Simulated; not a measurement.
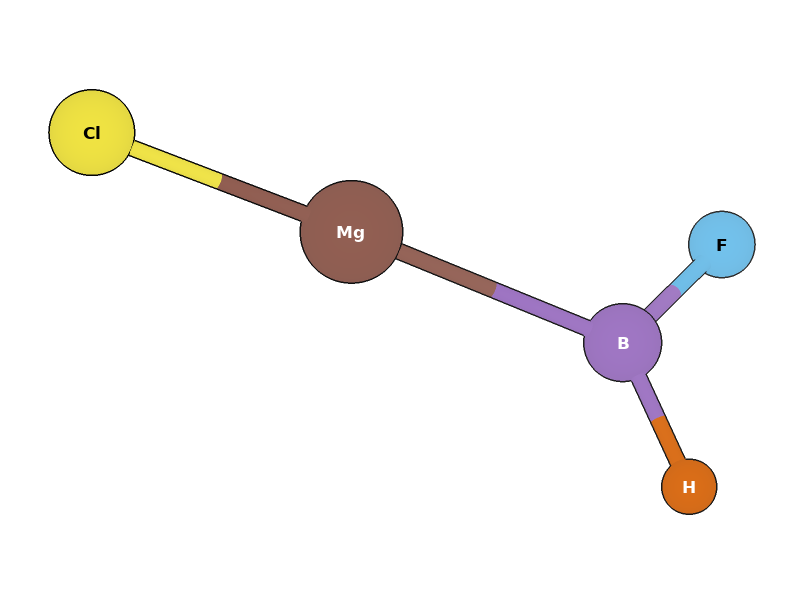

Source: calculation with the program.

Every bond is drawn as one stick, whatever its order.

Describe the molecule.

The molecule is BClFHMg. All atoms lie on one plane. Coordination: 1 Mg linear; 1 B trigonal planar.

Run time: the PBE0-D4/def2-TZVP run behind this (5 atoms in its input) took 12 s of wall time on 2 threads of Arm Neoverse V2. The host was shared with other jobs. The program was a development build.
